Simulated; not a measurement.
Ge4Si4F: geometry relaxation (part 1 of 3)

- system: Ge4Si4F (slab, 9 atoms in the cell)
- method: DFT PBE+D3(BJ), scalar-relativistic, plane waves, PAW, PAW set soft_1, spin-polarised

The input holds or restrains some coordinates. Forces given for the steps count only the free coordinates. Figures and captions count atoms from 1; the log counts them from 0 in places.

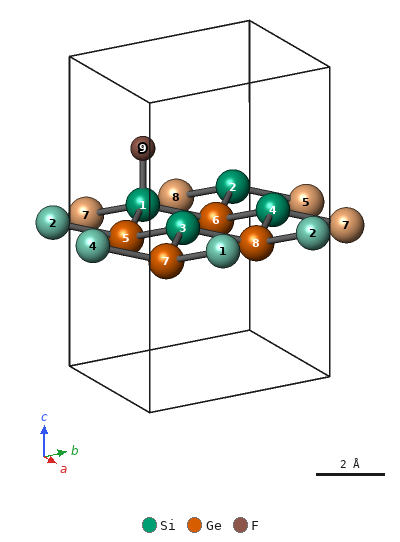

*The structure as given in the input (ball-and-stick view of the cell of the calculation, with the vacuum cut short, seen slightly off an axis; neighbours outside the cell are drawn fainter; atoms are numbered from 1 in the order of the input). An atom can appear more than once, as a periodic image.*

Near neighbours in the periodic cell (some may lie outside the picture): Si has 1 F at 1.68 Å and 3 Ge at 2.34 Å; Si has 3 Ge at 2.34 Å; Ge has 3 Si at 2.34 Å; F has 1 Si at 1.68 Å.

## Summary

| quantity | value |
| --- | --- |
| outcome | converged under the restraints of the input |
| electrons treated | 79 |
| free energy | −20528.9776 eV |
| work function, top face | 5.34 eV |
| work function, bottom face | 4.76 eV |
| Fermi energy | −2.538 eV |
| gap on the k-point mesh | none (metallic) |
| net moment of the cell | 0.00 μB |
| integrated absolute moment | 0.00 μB |
| final volume | 856.66 Å³ |
| work function (upper face) | 5.34 eV |
| largest force (length of the vector) at the end, held atoms and coordinates included | 1.060 eV/Å |
| hardware | 2 threads of Intel Xeon (Granite Rapids), 32 GiB of memory available, shared host |
| wall time | 66 s (CPU time 2.1 min) |
| peak memory | 1.3 GiB |

## Notes

The program warns: some starting moments were not kept.

## Input file
```yaml
crystal:
  lattice:
    - [7.8413026059, -1.0e-10, 0.0]
    - [-3.9206513029, 6.7907672555, 0.0]
    - [0.0, 0.0, 16.0880087841]
  atoms:
    - { symbol: Si, position: [0.1666666667, 0.3333333333, 0.285181892] }
    - { symbol: Si, position: [0.1666666667, 0.8333333333, 0.285181892] }
    - { symbol: Si, position: [0.6666666667, 0.3333333333, 0.285181892] }
    - { symbol: Si, position: [0.6666666667, 0.8333333333, 0.285181892] }
    - { symbol: Ge, position: [0.3333333333, 0.1666666667, 0.2486323854] }
    - { symbol: Ge, position: [0.3333333333, 0.6666666667, 0.2486323854] }
    - { symbol: Ge, position: [0.8333333333, 0.1666666667, 0.2486323854] }
    - { symbol: Ge, position: [0.8333333333, 0.6666666667, 0.2486323854] }
    - { symbol: F, position: [0.1666666667, 0.3333333333, 0.3896074939], spin: 1.0 }
basis:
  ecutwfc: 420
kpoints:
  mp_grid: { grid: [6, 6, 1] }
hamiltonian:
  xc: pbe
  pseudopotentials: { kind: paw, paw: { folder: soft_1 } }
  dispersion: d3bj
scf:
  occupations: { method: gaussian, width: 0.1 }
output:
  forces: true
  eigenvalues: true
  populations: true
magnetization:
  spin_polarized: true
relax:
  adjacent_minimum: "off"
  f_tol: 0.025
  max_steps: 16
  constraints: [{ sites: [0, 1, 2, 3, 4, 5, 6, 7] }, { sites: [8], fix: xy }]
efield:
  axis: 3
  dipole_correction: true
  ramp_width: 0.04
```

Run as:
```bash
dft run input.yaml --threads 2 --pin off --max-ram 6144MiB --backend cpu --events-out ev --progress --plain --runs-dir out
```

## What the program printed
```
Engine: dft, x86_64-unknown-linux-gnu
Pseudopotentials: kind: paw
Pseudopotential: Si, paw, valence charge 4, recommended cutoff 420 eV (normal), [file]
Pseudopotential: Ge, paw, valence charge 14, recommended cutoff 420 eV (normal), [file]
Pseudopotential: F, paw, valence charge 7, recommended cutoff 420 eV (normal), [file]
Functional definition: PBE
  parameter kappa = 0.804
  parameter beta = 0.06672455060314922
  exchange = pbe_x(kappa = kappa, mu = beta*pi^2/3)
  correlation = pbe_c(beta = beta)
Crystal: 9 atoms, lattice volume = 856.662 Å³
Basis set: ecut = 420 eV, 16715 PW (Γ), exchange–correlation on 108×108×216 points (8 copies of the dense FFT grid, shifted against one another)
Bands: 49, of which v1, the nominal top of the filled ones, is band 40 counted from 1 (39 counted from 0)
Symmetry: 6 space group operations
k-points: 7 of 36 (time reversal used)
Non-local potential: Si, projectors of the file, l = 0: 2, l = 1: 2, l = 2: 1
Non-local potential: Ge, projectors of the file, l = 0: 2, l = 1: 2, l = 2: 3, l = 3: 1
Non-local potential: F, projectors of the file, l = 0: 2, l = 1: 2, l = 2: 1
PAW form: soft (Blöchl's): semilocal exchange-correlation on the pseudo side does not see the compensation charge
PAW one-centre angular grid: Si, 110 points (default); XC on 64 Gauss nodes
PAW one-centre angular grid: Ge, 590 points (default); XC on 64 Gauss nodes
PAW one-centre angular grid: F, 110 points (default); XC on 64 Gauss nodes
Initial density: superposition of atomic densities (neutral atoms: chi_scale 0, normalization atom)
Starting moments: Σ|m| = 1 μB on 1 of 9 sites
Initial wavefunctions: pseudopotential atomic-orbital guess
Functional: x = pbe(κ = 0.804, μ = 0.2195149727645171), c = pbe(β = 0.06672455060314922)
SCF iter   1: F=—  HF=-20529.973245 eV  |F-HF|=—  |Δ(HF+E_count)|=         —  Δρ=2.16e-2 (↑1.01e-2 ↓2.16e-2)  dr2=4.87e0  dr2_m=1.09e0  M=0.071 μB ∫|m|=0.197 μB  β_m=0.30  ethr=3.10e-3  p=-0.000 e·Å  D=-1.12e-6 V/Å  ΔV_dip=0.00 eV  dr2_dipole=5.52e-2  V_vac-E_F(+/−)=6.01/6.01 eV  ⟨swp⟩=14.4  Hψ=3965  notcnv=0
efield: sawtooth ramp at fractional position 0.7991 (placed from the atoms, in the widest stretch of the axis that holds none; the zero of the levels goes with the place), width 0.0400; the density the first Hamiltonian is built on has a dipole p = -0.000 e·Å; the dipole correction subtracts the counter field D = -1.12e-6 V/Å, which shifts the + side's vacuum level by +0.00 eV against the − side's; the planar-averaged density in the ramp window peaks in size at 1.3e-6 e/Å³
preconditioner: auto → LDOS  [metal: Δε(μ)=0.033 eV  Ē_g=8.088 eV  σ=0.100 eV  W_gap=0.18  n_scr=92 (ndim 8)  ℏωp=7.7 eV  f_vac=0.672  D(μ)=4.22/eV (n_scr^D=10)]
spin=Collinear: LDOS preconditioning applied to the charge; magnetization (m = ρ↑ − ρ↓) channel mixes plain (no charge-response kernel on spin).
SCF iter   2: F=—  HF=-20529.323121 eV  |F-HF|=—  |Δ(HF+E_count)|=   6.50e-1  Δρ=1.43e-2 (↑7.39e-3 ↓1.43e-2)  dr2=2.13e0  dr2_m=5.59e-1  M=0.066 μB ∫|m|=0.173 μB  β_m=0.30  ethr=3.10e-3  p=-0.008 e·Å  D=-1.71e-3 V/Å  ΔV_dip=0.03 eV  dr2_dipole=4.28e-2  V_vac-E_F(+/−)=5.75/5.73 eV  ⟨swp⟩=2.0  Hψ=1256  notcnv=0  defer=30  κ⁻¹=1.0e0(r=1)
SCF iter   3: F=—  HF=-20528.828760 eV  |F-HF|=—  |Δ(HF+E_count)|=   4.94e-1  Δρ=7.00e-3 (↑7.00e-3 ↓6.00e-3)  dr2=1.56e-1  dr2_m=2.89e-1  M=0.068 μB ∫|m|=0.162 μB  β_m=0.30  ethr=2.70e-3  p=-0.061 e·Å  D=-1.29e-2 V/Å  ΔV_dip=0.21 eV  dr2_dipole=1.66e-2  V_vac-E_F(+/−)=5.35/5.14 eV  ⟨swp⟩=3.0  Hψ=1243  notcnv=0  defer=38  κ⁻¹=1.0e-2(r=2)
SCF iter   4: F=—  HF=-20528.889660 eV  |F-HF|=—  |Δ(HF+E_count)|=   6.09e-2  Δρ=4.91e-3 (↑4.23e-3 ↓4.91e-3)  dr2=3.34e-2  dr2_m=1.58e-1  M=0.062 μB ∫|m|=0.139 μB  β_m=0.30  ethr=1.97e-4  p=-0.123 e·Å  D=-2.59e-2 V/Å  ΔV_dip=0.42 eV  dr2_dipole=3.91e-3  V_vac-E_F(+/−)=5.39/4.97 eV  ⟨swp⟩=2.0  Hψ=1264  notcnv=0  defer=41  κ⁻¹=3.5e-3(r=3)
SCF iter   5: F=—  HF=-20528.927757 eV  |F-HF|=—  |Δ(HF+E_count)|=   3.81e-2  Δρ=3.51e-3 (↑3.25e-3 ↓3.51e-3)  dr2=7.66e-3  dr2_m=8.73e-2  M=0.058 μB ∫|m|=0.121 μB  β_m=0.30  ethr=4.23e-5  p=-0.158 e·Å  D=-3.34e-2 V/Å  ΔV_dip=0.54 eV  dr2_dipole=5.21e-4  V_vac-E_F(+/−)=5.39/4.85 eV  ⟨swp⟩=2.0  Hψ=985  notcnv=0  defer=41  κ⁻¹=7.8e-4(r=4)
SCF iter   6: F=—  HF=-20528.950678 eV  |F-HF|=—  |Δ(HF+E_count)|=   2.29e-2  Δρ=2.58e-3 (↑2.42e-3 ↓2.58e-3)  dr2=1.01e-3  dr2_m=4.90e-2  M=0.053 μB ∫|m|=0.105 μB  β_m=0.30  ethr=9.69e-6  p=-0.180 e·Å  D=-3.79e-2 V/Å  ΔV_dip=0.61 eV  dr2_dipole=3.74e-5  V_vac-E_F(+/−)=5.41/4.80 eV  ⟨swp⟩=2.0  Hψ=1136  notcnv=0  defer=41  κ⁻¹=3.8e-5(r=5)
SCF iter   7: F=—  HF=-20528.957706 eV  |F-HF|=—  |Δ(HF+E_count)|=   7.03e-3  Δρ=1.92e-3 (↑1.92e-3 ↓1.83e-3)  dr2=2.07e-4  dr2_m=2.76e-2  M=0.049 μB ∫|m|=0.093 μB  β_m=0.42  ethr=1.27e-6  p=-0.189 e·Å  D=-3.98e-2 V/Å  ΔV_dip=0.64 eV  dr2_dipole=7.16e-9  V_vac-E_F(+/−)=5.41/4.77 eV  ⟨swp⟩=2.5  Hψ=1046  notcnv=0  defer=41
Mixer restart at iter 7: flushing history
spin-set hold released at iteration 7 (site moments contracting): the magnetisation degrees of freedom join the quasi-Newton model from the next iteration; the mixer history was flushed
SCF iter   8: F=—  HF=-20528.962200 eV  |F-HF|=—  |Δ(HF+E_count)|=   4.49e-3  Δρ=1.22e-3 (↑1.22e-3 ↓1.18e-3)  dr2=1.12e-4  dr2_m=1.13e-2  M=0.045 μB ∫|m|=0.081 μB  β_m=0.58  ethr=2.62e-7  p=-0.189 e·Å  D=-3.99e-2 V/Å  ΔV_dip=0.64 eV  dr2_dipole=1.88e-8  V_vac-E_F(+/−)=5.41/4.77 eV  ⟨swp⟩=3.0  Hψ=1212  notcnv=0  defer=41
density mixer auto → msr1: a metal under ldos (density of states about μ 0.46 of a free-electron gas's, 92 screened modes)
SCF iter   9: F=—  HF=-20528.966006 eV  |F-HF|=—  |Δ(HF+E_count)|=   3.81e-3  Δρ=6.36e-5 (↑6.36e-5 ↓6.13e-5)  dr2=1.43e-5  dr2_m=2.90e-5  M=0.034 μB ∫|m|=0.051 μB  β_m=0.79  ethr=1.42e-7  p=-0.190 e·Å  D=-4.02e-2 V/Å  ΔV_dip=0.65 eV  dr2_dipole=6.96e-8  V_vac-E_F(+/−)=5.41/4.76 eV  ⟨swp⟩=4.0  Hψ=1497  notcnv=0  defer=41
SCF iter  10: F=—  HF=-20528.966305 eV  |F-HF|=—  |Δ(HF+E_count)|=   2.99e-4  Δρ=2.53e-5 (↑1.64e-5 ↓2.53e-5)  dr2=2.96e-6  dr2_m=2.95e-6  M=0.027 μB ∫|m|=0.039 μB  β_m=0.90  ethr=1.81e-8  p=-0.191 e·Å  D=-4.03e-2 V/Å  ΔV_dip=0.65 eV  dr2_dipole=6.97e-9  V_vac-E_F(+/−)=5.41/4.76 eV  ⟨swp⟩=17.5  Hψ=3969  notcnv=0
SCF iter  11: F=—  HF=-20528.966319 eV  |F-HF|=—  |Δ(HF+E_count)|=   1.38e-5  Δρ=1.40e-5 (↑1.32e-5 ↓1.40e-5)  dr2=1.17e-6  dr2_m=1.20e-6  M=0.023 μB ∫|m|=0.032 μB  β_m=0.95  ethr=3.74e-9  p=-0.191 e·Å  D=-4.04e-2 V/Å  ΔV_dip=0.65 eV  dr2_dipole=2.19e-9  V_vac-E_F(+/−)=5.41/4.76 eV  ⟨swp⟩=7.7  Hψ=2632  notcnv=0
SCF iter  12: F=—  HF=-20528.966325 eV  |F-HF|=—  |Δ(HF+E_count)|=   5.71e-6  Δρ=1.13e-5 (↑1.04e-5 ↓1.13e-5)  dr2=4.61e-7  dr2_m=8.22e-7  M=0.019 μB ∫|m|=0.027 μB  β_m=0.97  ethr=1.48e-9  p=-0.191 e·Å  D=-4.04e-2 V/Å  ΔV_dip=0.65 eV  dr2_dipole=2.46e-12  V_vac-E_F(+/−)=5.41/4.76 eV  ⟨swp⟩=6.1  Hψ=2397  notcnv=0
SCF iter  13: F=—  HF=-20528.966335 eV  |F-HF|=—  |Δ(HF+E_count)|=   9.92e-6  Δρ=6.15e-6 (↑6.15e-6 ↓5.95e-6)  dr2=2.23e-7  dr2_m=2.67e-7  M=0.011 μB ∫|m|=0.015 μB  β_m=0.99  ethr=5.83e-10  p=-0.191 e·Å  D=-4.04e-2 V/Å  ΔV_dip=0.65 eV  dr2_dipole=6.52e-10  V_vac-E_F(+/−)=5.41/4.76 eV  ⟨swp⟩=7.6  Hψ=2698  notcnv=0
SCF iter  14: F=—  HF=-20528.966337 eV  |F-HF|=—  |Δ(HF+E_count)|=   2.03e-6  Δρ=4.91e-6 (↑4.91e-6 ↓3.95e-6)  dr2=8.21e-8  dr2_m=1.38e-7  M=0.008 μB ∫|m|=0.011 μB  β_m=0.99  ethr=2.82e-10  p=-0.191 e·Å  D=-4.04e-2 V/Å  ΔV_dip=0.65 eV  dr2_dipole=3.14e-11  V_vac-E_F(+/−)=5.41/4.76 eV  ⟨swp⟩=6.2  Hψ=2248  notcnv=0
SCF iter  15: F=—  HF=-20528.966339 eV  |F-HF|=—  |Δ(HF+E_count)|=   2.24e-6  Δρ=1.74e-6 (↑1.74e-6 ↓1.45e-6)  dr2=6.71e-8  dr2_m=1.33e-8  M=0.002 μB ∫|m|=0.003 μB  β_m=1.00  ethr=1.04e-10  p=-0.191 e·Å  D=-4.04e-2 V/Å  ΔV_dip=0.65 eV  dr2_dipole=1.81e-10  V_vac-E_F(+/−)=5.41/4.76 eV  ⟨swp⟩=6.4  Hψ=2573  notcnv=0
SCF iter  16: F=-20528.966339 eV  HF=-20528.966339 eV  |F-HF|=2.80e-9  |Δ(HF+E_count)|=   1.95e-7  Δρ=7.54e-7 (↑7.32e-7 ↓7.54e-7)  dr2=3.14e-8  dr2_m=1.51e-9  M=0.001 μB ∫|m|=0.001 μB  ethr=8.49e-11  p=-0.191 e·Å  D=-4.04e-2 V/Å  ΔV_dip=0.65 eV  dr2_dipole=1.26e-11  V_vac-E_F(+/−)=5.41/4.76 eV  ⟨swp⟩=4.3  Hψ=1786  notcnv=0
WARN: the starting moments were not kept: the SCF closed with an absolute magnetisation of 1.0e-3 μB, where they sum to 1 μB in size (1 site). That is at most 0.1 of that sum. Measured as dr2_m measures the in/out step, that magnetisation stands 3.8e-8 eV from none, at or under the dr2_threshold of 1.6e-5 eV: it is no larger than a step whose dr2_m would equal this threshold. The system may hold no moment; this SCF shows only that its start led to no more than that. To try another start: raise the starting moments (crystal.atoms[].spin, magnetization.per_species, magnetization.initial_magnetization, or on a non-collinear deck that types none of these the spinor_matrix: blocks that start its atoms; where the total moment is fixed, keep their sum and leave initial_magnetization as it is; typed ones take the place of any that the run laid by itself, positive ones on a crystal's lanthanoids without a Hubbard term where scf.initial_density.shell_occupations: [] is typed) or, if the notice of its spin-set hold's release reads "site moments contracting" or "site moments show no strong build", lengthen the hold (scf.mixing.spin_hold: { on: { confirm: 4 } }). Each may lead to a state that holds a moment. A second SCF, from the converged charge density, with the starting moments and any scf.initial_density.shell_occupations laid on it anew, would have followed, and was not run: the deck does not ask for one (magnetization.retry_lost_moments is false, the default). To let it run, set magnetization.retry_lost_moments: true and run the deck again, where that key's refused combinations let it; where memory then withholds it, that run's warning says so.
SCF 1 converged in 16 iterations: F = -20528.966339 eV  dr2 = 3.14e-8
  greatest PAW one-centre occupation: 0.998 electrons in one spin orbital (limit 2), on the Ge atom at site 7 (counted from 0), in its partial waves of l = 2
relax step   1: F+E_penalty+E_count = -20528.96633920 eV  Δ(F+E_penalty+E_count) = +0.000e0 eV  max|allowed force component| = 6.922e-1 eV/Å  Δτ_max = 0.0000 Å  (16 SCF iters, dr2 threshold 1.56e-5 eV, accepted)
Initial density: handed on by an earlier stage of this run
Starting moments: Σ|m| = 1 μB on 1 of 9 sites; this step starts from the density that it was given
Initial wavefunctions: those handed on with the density
iter 1 solved again at ethr=6.96e-7 eV; its pass at ethr=3.10e-3 eV (dr2=5.50e-4 eV) is discarded
SCF iter   1: F=—  HF=-20528.972255 eV  |F-HF|=—  |Δ(HF+E_count)|=         —  Δρ=4.38e-4 (↑2.53e-4 ↓4.38e-4)  dr2=5.93e-4  dr2_m=7.11e-4  M=0.002 μB ∫|m|=0.004 μB  β_m=0.30  ethr=6.96e-7  p=-0.191 e·Å  D=-4.04e-2 V/Å  ΔV_dip=0.65 eV  dr2_dipole=2.65e-5  V_vac-E_F(+/−)=5.41/4.76 eV  ⟨swp⟩=2.6  Hψ=2275  notcnv=0  defer=17
efield: sawtooth ramp at fractional position 0.7991 (handed on by an earlier solve), width 0.0400; the density the first Hamiltonian is built on has a dipole p = -0.191 e·Å; the dipole correction subtracts the counter field D = -4.04e-2 V/Å, which shifts the + side's vacuum level by +0.65 eV against the − side's; the planar-averaged density in the ramp window peaks in size at 1.2e-6 e/Å³
preconditioner: auto → LDOS  [metal: Δε(μ)=0.087 eV  Ē_g=7.593 eV  σ=0.100 eV  W_gap=0.41  n_scr=92 (ndim 8)  ℏωp=7.7 eV  f_vac=0.693  D(μ)=4.31/eV (n_scr^D=10)]
spin=Collinear: LDOS preconditioning applied to the charge; magnetization (m = ρ↑ − ρ↓) channel mixes plain (no charge-response kernel on spin).
SCF iter   2: F=—  HF=-20528.972306 eV  |F-HF|=—  |Δ(HF+E_count)|=   5.17e-5  Δρ=2.96e-4 (↑1.95e-4 ↓2.96e-4)  dr2=2.14e-4  dr2_m=3.76e-4  M=0.001 μB ∫|m|=0.003 μB  β_m=0.60  ethr=6.96e-7  p=-0.189 e·Å  D=-3.99e-2 V/Å  ΔV_dip=0.64 eV  dr2_dipole=1.02e-5  V_vac-E_F(+/−)=5.40/4.76 eV  ⟨swp⟩=2.0  Hψ=871  notcnv=0  defer=17
density mixer auto → msr1: a metal under ldos (density of states about μ 0.46 of a free-electron gas's, 92 screened modes)
SCF iter   3: F=—  HF=-20528.972453 eV  |F-HF|=—  |Δ(HF+E_count)|=   1.47e-4  Δρ=3.52e-5 (↑3.52e-5 ↓2.59e-5)  dr2=3.94e-6  dr2_m=6.38e-6  M=0.001 μB ∫|m|=0.002 μB  β_m=0.70  ethr=2.71e-7  p=-0.186 e·Å  D=-3.92e-2 V/Å  ΔV_dip=0.63 eV  dr2_dipole=1.12e-7  V_vac-E_F(+/−)=5.39/4.76 eV  ⟨swp⟩=2.0  Hψ=1198  notcnv=0  defer=17
SCF iter   4: F=-20528.972458 eV  HF=-20528.972454 eV  |F-HF|=3.57e-6  |Δ(HF+E_count)|=   9.91e-7  Δρ=4.21e-6 (↑4.21e-6 ↓2.93e-6)  dr2=5.48e-7  dr2_m=1.75e-8  M=0.001 μB ∫|m|=0.001 μB  ethr=4.99e-9  p=-0.185 e·Å  D=-3.92e-2 V/Å  ΔV_dip=0.63 eV  dr2_dipole=2.73e-8  V_vac-E_F(+/−)=5.39/4.76 eV  ⟨swp⟩=11.1  Hψ=2676  notcnv=0
the starting moments were not kept: the SCF closed with an absolute magnetisation of 1.1e-3 μB, where they sum to 1 μB in size (1 site). That is at most 0.1 of that sum. Measured as dr2_m measures the in/out step, that magnetisation stands 4.5e-8 eV from none, at or under the dr2_threshold of 3.0e-5 eV: it is no larger than a step whose dr2_m would equal this threshold.
SCF 2 converged in 4 iterations: F = -20528.972458 eV  dr2 = 5.48e-7
relax step   2: F+E_penalty+E_count = -20528.97245763 eV  Δ(F+E_penalty+E_count) = -6.118e-3 eV  max|allowed force component| = 4.783e-1 eV/Å  Δτ_max = 0.0104 Å  (4 SCF iters, dr2 threshold 2.99e-5 eV, accepted)
```
